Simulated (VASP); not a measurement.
## BaY2: pressure against volume, fitted and tested on a withheld row

System: BaY2, 1 Ba and 2 Y in the cell, space group P4/mmm. From the study “A VASP study of BaY2 (PBE): structure first, properties next”.

Method: PBE; plane waves and PAW (Ba_sv, Y_sv); invented cell (VASP 6.6.1). Settings shared by all rows: PAW datasets (Ba_sv, Y_sv), PAW release PBE 64, 4×4×6 k-mesh, ENCUT 400 eV, ISMEAR 1, SIGMA 0.2 eV. Spin-orbit coupling is left out, and with elements this heavy it would split and shift bands near the Fermi level. The k-sampling is coarse for a metal, so the Fermi level, pressures and the shape of the cell carry errors. All values are for a static lattice at zero temperature.

Each row is one run; the cell is scaled evenly and the fractional positions agree within 0.0002.

Results; the value marked ? is withheld:

```
volume (Å³/atom)  pressure (GPa)
          41.934           1.088
          42.826           0.695
          43.718           0.331
           44.61          -0.004
          45.503          -0.312
          46.395          -0.594
          47.287               ?
```

**Question.** What pressure should the row at volume = 47.287 Å³/atom hold? Fit a suitable law to the other rows.

**Law.** The bulk modulus is B = −dP/d ln V, and it changes with volume, so the pressure is fitted as a parabola in u = ln(V/44.61). In symbols, P = c0 + c1 u + c2 u², with pressure in GPa.

**Fit.** Least squares on 6 rows gives c0 = -0.0037878, c1 = -16.058 and c2 = 25.7819.

```
volume (Å³/atom)          u  computed      fit  computed − fit
          41.934  -0.061861     1.088   1.0882         -0.0002
          42.826  -0.040813     0.695   0.6945          0.0005
          43.718  -0.020198     0.331   0.3311         -0.0001
           44.61          0    -0.004  -0.0038         -0.0002
          45.503    0.01982    -0.312  -0.3119         -0.0001
          46.395   0.039234    -0.594  -0.5941          0.0001
```

At V = 44.61, where u = 0, the slope gives B = −dP/d ln V = 16.1 GPa. The fit crosses zero pressure at u = -2.4e-4, V = 44.6 Å³/atom.

Shape and fractional positions are held, so this modulus can lie above that of a cell free to relax.

**Prediction.** At volume = 47.287 Å³/atom, u = 0.058277, so the law predicts -0.8520 GPa. The computed value is -0.852 GPa, within one unit of its last digit of the prediction. The row lies beyond the fitted rows, so this is an extrapolation. The miss is of the size of the rounding of the printed values.

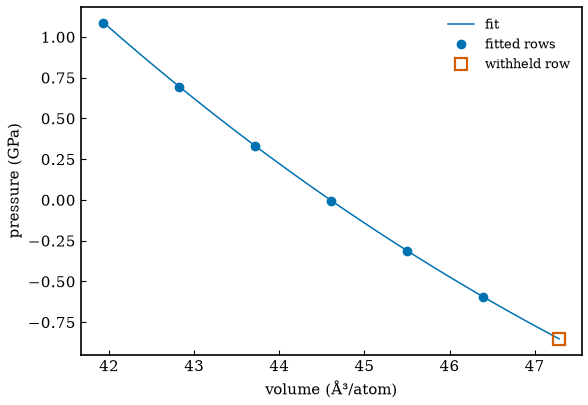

The rows, the fitted law and the withheld row.

Measured cost of this study's runs, whether or not they are used above (VASP, SCF, PBE, BaY2, 3 atoms, k-mesh 4×4×6, cutoff 400 eV): 6 runs, 55 to 65 s each, on 1 MPI rank of AMD EPYC 7R43 (Zen 3), shared host.

[Lines on the potential files, build, host, timing and source positions are cut from VASP's logs without a mark.]

[Logs are printed without paths, hosts, clocks, repeated set-up lines and the standing remarks that a program may print on its own settings, such as how far it seeks lower states.]

[Hosts, paths, dates, database ids (printed as entryN), source tags and the programs' standing remarks are cut or masked in the printed files.]

[A measured line is paired with the nearest computed mode of its activity, which favours agreement.]

[In band tables of VASP the shares of atoms and orbitals are scaled to a sum of 1 inside the atoms' spheres.]
